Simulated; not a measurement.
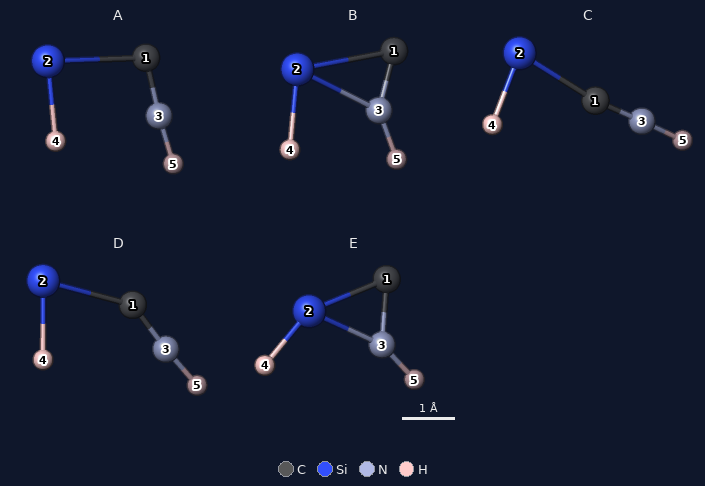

5 geometries from one relaxation of CH2NSi (charge +1), in shuffled order. Style: ball-and-stick. Shown at a tilt.

These are results of an electronic-structure code, RKS PBE0-D4/def2-TZVP, not measurements. Set-up: force threshold 0.005 eV/Å; at most 200 steps.

Order the frames from highest to lowest energy.

E, B, A, D, C. They are steps 0, 5, 11, 15, 25, at +188.4 kJ/mol, +146.8 kJ/mol, +128.1 kJ/mol, +43.9 kJ/mol relative to the last. The energy falls by 188.4 kJ/mol in 25 geometry steps. Largest force component: 1.5 eV/Å at the start, 0.00025 eV/Å at the end. C1 moves most after the best rigid fit: 1.12 Å. Largest moves by element: C 1.12 Å, Si 0.82 Å, H 0.78 Å, N 0.58 Å. Near-neighbour distances that change, for instance: Si2–N3 1.804 → 3.124 Å, C1–N3 1.289 → 1.145 Å, C1–Si2 1.860 → 1.985 Å, Si2–H4 1.446 → 1.515 Å. Bonds break: Si2–N3 (1.80 → 3.12 Å). Bond angles that change, for instance: Si2–C1–N3 67.1° → 172.8°, C1–Si2–H4 152.5° → 84.7°, C1–N3–H5 128.8° → 178.9°.

Time and hardware: the PBE0-D4/def2-TZVP relaxation behind this (5 atoms in its input) took 29 s (wall time) on 2 threads of Arm Neoverse V2. Command: `dft run in.yaml --threads 2 --pin off --events-out ev --progress --plain --max-ram 4352MiB`. The host was shared, so the time is rough. The program was a development build.
